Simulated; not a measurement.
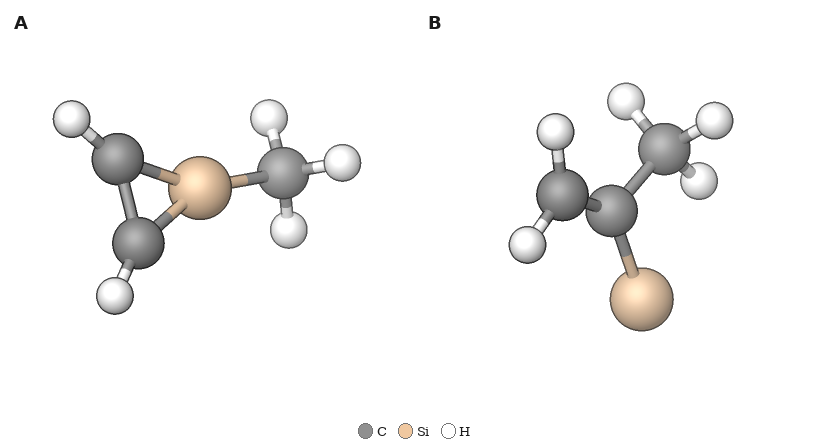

2 stationary structures of one formula. The species has charge +1 and is a spin singlet. Geometries: PBE0-D4/def2-TZVP. Electronic energies: RHF-CCSD(T) (frozen core)/def2-TZVPP, without zero-point energy. No frequency run is at hand to confirm each as a minimum. Each is one conformer, not always the lowest.

**Which structure is the most stable?**

A is lowest; B lies 0.330 eV above it.

Give E(B) − E(A) in eV at these levels too: r2SCAN-D4/def2-TZVPP; RHF-CCSD(T) (frozen core)/def2-TZVPP; PBE0-D4/def2-TZVP; B3LYP-D4/def2-TZVPP; ωB97M-V/def2-TZVPP; PBE-D4/def2-TZVPP; PBE0-D4/def2-TZVPP.

| level | E(B) − E(A) (eV) |
| --- | --- |
| r2SCAN-D4/def2-TZVPP | +0.556 |
| RHF-CCSD(T) (frozen core)/def2-TZVPP | +0.330 |
| PBE0-D4/def2-TZVP | +0.425 |
| B3LYP-D4/def2-TZVPP | +0.235 |
| ωB97M-V/def2-TZVPP | +0.329 |
| PBE-D4/def2-TZVPP | +0.320 |
| PBE0-D4/def2-TZVPP | +0.427 |

Timing: 14 timed runs behind this (inputs of 9 atoms) took 1.4 to 34 s of wall time each (median 2.6 s), on 2 threads of AMD EPYC 9R14. The hosts were shared, and the program was a development build.
